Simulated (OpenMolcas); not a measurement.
# Run report: C₃H₅B (charge −1), excited-state calculation (part 1 of 3)

The run: excited-state calculation of C₃H₅B, charge −1, multiplicity 2, SMILES B[C-]1[CH]C1. Method and program: CASSCF/ANO-XS-VDZ (OpenMolcas 26.06).

The geometry comes from this level: GFN2-xTB.

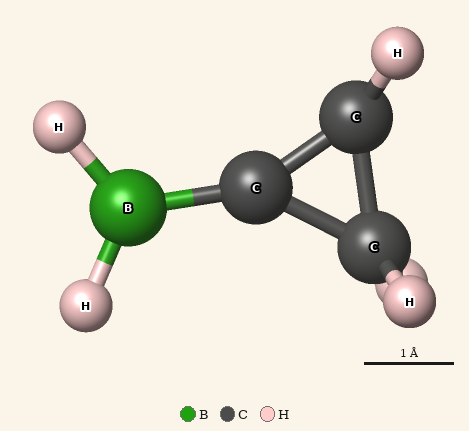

Fig. 1: The structure as given in the input (ball-and-stick view, seen at a tilt). Bond lengths as drawn: B–C 1.46 Å, B–H 1.21 Å, C–C 1.38 to 1.51 Å and C–H 1.08 to 1.10 Å.

Input file:
```
* C3H5B CASSCF
>>> EXPORT MOLCAS_PRINT=2

&GATEWAY
 Coord=coord.xyz
 Basis=ANO-XS-VDZ
 Group=NoSym
 RICD

&SEWARD

&RASSCF
 FileOrb=$CurrDir/step1.UnaOrb
 Spin=2
 Nactel=3 0 0
 Inactive=13
 Ras2=3
 CIRoot=6 6 1
 OrbListing=Nothing
 OrbAppear=Compact
```

File coord.xyz:
```
9

B     -1.021830     1.248840     0.353800
C     -0.036140     0.261770    -0.080600
C      1.091680    -0.149420    -0.770080
C      0.311630    -1.206740    -0.068920
H     -0.913170     2.416570     0.072240
H     -1.976950     0.948080     1.029160
H      2.148100     0.081960    -0.743430
H     -0.258960    -1.932450    -0.665380
H      0.655640    -1.668610     0.873220
```

Run on 1 thread of AMD EPYC (Zen 3), 64 GiB of memory available, shared host.

Run as:
```bash
export MOLCAS_MEM=1860
pymolcas step2.inp > step2.log
```

Log:
```
--- Start Module: gateway ---

                                              &GATEWAY

                       available to each process: 1.9 GB of memory, 1 thread

++    Symmetry information:
      ---------------------

                    Character Table for C1

                             E
                    a        1  x, y, xy, Rz, z, xz, Ry, yz, Rx, I
--

++    Basis set information:
      ----------------------

      Basis set label: B.ANO-XS...3S2P.

      Electronic valence basis set:
      ------------------
      Associated Effective Charge   5.000000 au
      Associated Actual Charge      5.000000 au
      Nuclear Model: Finite nucleus - Gaussian distribution
        Gaussian exponent, Xi/bohr**(-2):  7.11787E+08

      Shell  nPrim  nBasis  Cartesian Spherical Contaminant
         s       8       3        X
         p       4       2        X

      Basis set label: C.ANO-XS...3S2P.

      Electronic valence basis set:
      ------------------
      Associated Effective Charge   6.000000 au
      Associated Actual Charge      6.000000 au
      Nuclear Model: Finite nucleus - Gaussian distribution
        Gaussian exponent, Xi/bohr**(-2):  6.80775E+08

      Shell  nPrim  nBasis  Cartesian Spherical Contaminant
         s       8       3        X
         p       4       2        X

      Basis set label: H.ANO-XS...2S.

      Electronic valence basis set:
      ------------------
      Associated Effective Charge   1.000000 au
      Associated Actual Charge      1.000000 au
      Nuclear Model: Finite nucleus - Gaussian distribution
        Gaussian exponent, Xi/bohr**(-2):  2.12482E+09

      Shell  nPrim  nBasis  Cartesian Spherical Contaminant
         s       4       2        X
--

++    Molecular structure info:
      -------------------------

                    ************************************************
                    **** Cartesian Coordinates / bohr, angstrom ****
                    ************************************************

     Center  Label                x              y              z                     x              y              z
        1      B1              -1.930979       2.359966       0.668585             -1.021830       1.248840       0.353800
        2      C2              -0.068295       0.494674      -0.152312             -0.036140       0.261770      -0.080600
        3      C3               2.062976      -0.282363      -1.455240              1.091680      -0.149420      -0.770080
        4      C4               0.588895      -2.280408      -0.130240              0.311630      -1.206740      -0.068920
        5      H5              -1.725641       4.566655       0.136514             -0.913170       2.416570       0.072240
        6      H6              -3.735894       1.791612       1.944831             -1.976950       0.948080       1.029160
        7      H7               4.059321       0.154882      -1.404879              2.148100       0.081960      -0.743430
        8      H8              -0.489363      -3.651801      -1.257386             -0.258960      -1.932450      -0.665380
        9      H9               1.238980      -3.153216       1.650147              0.655640      -1.668610       0.873220

                    ***************************************
                    *    InterNuclear Distances / bohr    *
                    ***************************************

               1 B1            2 C2            3 C3            4 C4            5 H5            6 H6
    1 B1       0.000000
    2 C2       2.760938        0.000000
    3 C3       5.238722        2.616051        0.000000
    4 C4       5.340501        2.851923        2.814378        0.000000
    5 H5       2.279198        4.405820        6.356122        7.232601        0.000000
    6 H6       2.282443        4.419428        7.034824        6.292143        3.874532        0.000000
    7 H7       6.711582        4.326845        2.044287        4.427098        7.436762        8.640880
    8 H8       6.475258        4.311814        4.231631        2.076974        8.427002        7.101049
    9 H9       6.434848        4.273748        4.308619        2.086667        8.406930        7.020508

               7 H7            8 H8            9 H9
    7 H7       0.000000
    8 H8       5.933222        0.000000
    9 H9       5.313287        3.418992        0.000000

                    *******************************************
                    *    InterNuclear Distances / angstrom    *
                    *******************************************

               1 B1            2 C2            3 C3            4 C4            5 H5            6 H6
    1 B1       0.000000
    2 C2       1.461025        0.000000
    3 C3       2.772212        1.384355        0.000000
    4 C4       2.826072        1.509173        1.489305        0.000000
    5 H5       1.206100        2.331460        3.363515        3.827328        0.000000
    6 H6       1.207817        2.338660        3.722669        3.329659        2.050314        0.000000
    7 H7       3.551616        2.289668        1.081790        2.342719        3.935365        4.572557
    8 H8       3.426559        2.281714        2.239283        1.099087        4.459378        3.757713
    9 H9       3.405175        2.261570        2.280023        1.104217        4.448756        3.715093

               7 H7            8 H8            9 H9
    7 H7       0.000000
    8 H8       3.139726        0.000000
    9 H9       2.811670        1.809253        0.000000

                    **************************************
                    *    Valence Bond Angles / degree    *
                    **************************************
                          Atom centers                 Phi
                      2 C2       1 B1       5 H5       121.60
                      2 C2       1 B1       6 H6       122.11
                      5 H5       1 B1       6 H6       116.29
                      1 B1       2 C2       3 C3       153.95
                      1 B1       2 C2       4 C4       144.15
                      3 C3       2 C2       4 C4        61.78
                      2 C2       3 C3       4 C4        63.24
                      2 C2       3 C3       7 H7       136.04
                      4 C4       3 C3       7 H7       130.67
                      2 C2       4 C4       3 C3        54.99
                      2 C2       4 C4       8 H8       121.24
                      2 C2       4 C4       9 H9       119.04
                      3 C3       4 C4       8 H8       119.02
                      3 C3       4 C4       9 H9       122.38
                      8 H8       4 C4       9 H9       110.40

           ***************************************************************
           *              Valence Dihedral Angles / degree               *
           ***************************************************************
                    Atom centers                       Phi1     Phi2     Theta
           3 C3       2 C2       1 B1       5 H5        153.95   121.60    -4.82
           3 C3       2 C2       1 B1       6 H6        153.95   122.11   176.32
           4 C4       2 C2       1 B1       5 H5        144.15   121.60  -177.82
           4 C4       2 C2       1 B1       6 H6        144.15   122.11     3.32
           1 B1       2 C2       3 C3       4 C4        153.95    63.24  -175.35
           1 B1       2 C2       3 C3       7 H7        153.95   136.04    62.74
           4 C4       2 C2       3 C3       7 H7         61.78   136.04  -121.91
           1 B1       2 C2       4 C4       3 C3        144.15    54.99   176.52
           1 B1       2 C2       4 C4       8 H8        144.15   121.24    70.98
           1 B1       2 C2       4 C4       9 H9        144.15   119.04   -72.45
           3 C3       2 C2       4 C4       8 H8         61.78   121.24  -105.54
           3 C3       2 C2       4 C4       9 H9         61.78   119.04   111.03
           2 C2       3 C3       4 C4       8 H8         63.24   119.02   109.60
           2 C2       3 C3       4 C4       9 H9         63.24   122.38  -104.93
           7 H7       3 C3       4 C4       8 H8        130.67   119.02  -121.38
           7 H7       3 C3       4 C4       9 H9        130.67   122.38    24.09
           2 C2       4 C4       3 C3       7 H7         54.99   130.67   129.01
--

            Nuclear Potential Energy             93.08919103 au

--- Stop Module: gateway /rc=_RC_ALL_IS_WELL_ ---

--- Start Module: seward ---

                                              &SEWARD

                       available to each process: 1.9 GB of memory, 1 thread

               SEWARD will generate:
                  Multipole Moment integrals up to order  2
                  Kinetic Energy integrals
                  Nuclear Attraction integrals (finite nuclei - Gaussian type)
                  One-Electron Hamiltonian integrals
                  Velocity integrals
                  Orbital angular momentum around (  0.1746   0.0167  -0.2385 )
                  Velocity quadrupole around (  0.1746   0.0167  -0.2385 )
                  RI decomposed two-electron repulsion integrals stored Cholesky style
                   - acCD auxiliary basis
                   - CD Threshold:   1.00E-04

                   Integrals are discarded if absolute value <: 1.00E-14
                   Integral cutoff threshold is set to       <: 1.00E-16

            Nuclear Potential Energy             93.08919103 au

      Basis set specifications :
      Symmetry species         a
      Basis functions           46

--- Stop Module: seward /rc=_RC_ALL_IS_WELL_ ---
--- Module seward spent 1 second ---

--- Start Module: rasscf ---

                                              &RASSCF

                       available to each process: 1.9 GB of memory, 1 thread

      Header of the ONEINT file:
      --------------------------

      OrdInt status: non-squared

      Cartesian coordinates in angstrom:
      -----------------------------------------------------
      No.  Label        X            Y            Z
      -----------------------------------------------------
       1   B1        -1.02183000   1.24884000   0.35380000
       2   C2        -0.03614000   0.26177000  -0.08060000
       3   C3         1.09168000  -0.14942000  -0.77008000
       4   C4         0.31163000  -1.20674000  -0.06892000
       5   H5        -0.91317000   2.41657000   0.07224000
       6   H6        -1.97695000   0.94808000   1.02916000
       7   H7         2.14810000   0.08196000  -0.74343000
       8   H8        -0.25896000  -1.93245000  -0.66538000
       9   H9         0.65564000  -1.66861000   0.87322000
      -----------------------------------------------------
      Nuclear repulsion energy =   93.08919103

++    Wave function specifications:
      -----------------------------

      Number of closed shell electrons          26
      Number of electrons in active shells       3
      Max number of holes in RAS1 space          0
      Max nr of electrons in RAS3 space          0
      Number of inactive orbitals               13
      Number of active orbitals                  3
      Number of secondary orbitals              30
      Spin quantum number                      0.5
      State symmetry                             1
--

++    Orbital specifications:
      -----------------------

      Symmetry species                           1
                                                 a
      Frozen orbitals                            0
      Inactive orbitals                         13
      Active orbitals                            3
      RAS1 orbitals                              0
      RAS2 orbitals                              3
      RAS3 orbitals                              0
      Secondary orbitals                        30
      Deleted orbitals                           0
      Number of basis functions                 46
--

++    CI expansion specifications:
      ----------------------------

      Number of CSFs                             8
      Number of determinants                     9
      Number of root(s) required                 6
      Root chosen for geometry opt.              6
      CI roots used                              1     2     3     4     5     6
      weights                                0.167 0.167 0.167 0.167 0.167 0.167
      highest root included in the CI            6
      max. size of the explicit Hamiltonian      8
--

++    Optimization specifications:
      ----------------------------

      RASSCF algorithm: LK RI/DF
      Maximum number of macro iterations       200
      Maximum number of SX iterations          100
      Threshold for RASSCF energy            1.000E-08
      Threshold for max MO rotation          1.000E-01
      Threshold for max BLB element          1.000E-04
      Level shift parameter                  5.000E-01
      Make Quasi-Newton update
--

      The MO-coefficients are taken from the file:
      step1.UnaOrb
      Title:UHF natural orbitals

      Total molecular charge   -1.00

      ************************************************************************************************************************
      *                                            Wave function control section                                             *
      ************************************************************************************************************************

                                         RASSCF iterations: Energy and convergence statistics
                                         ----------------------------------------------------
```

Run time: the OpenMolcas run behind this (9 atoms in its input) took 9 s on one thread of AMD EPYC 7R43 (Zen 3). The machine was shared with other jobs, which can slow a run.
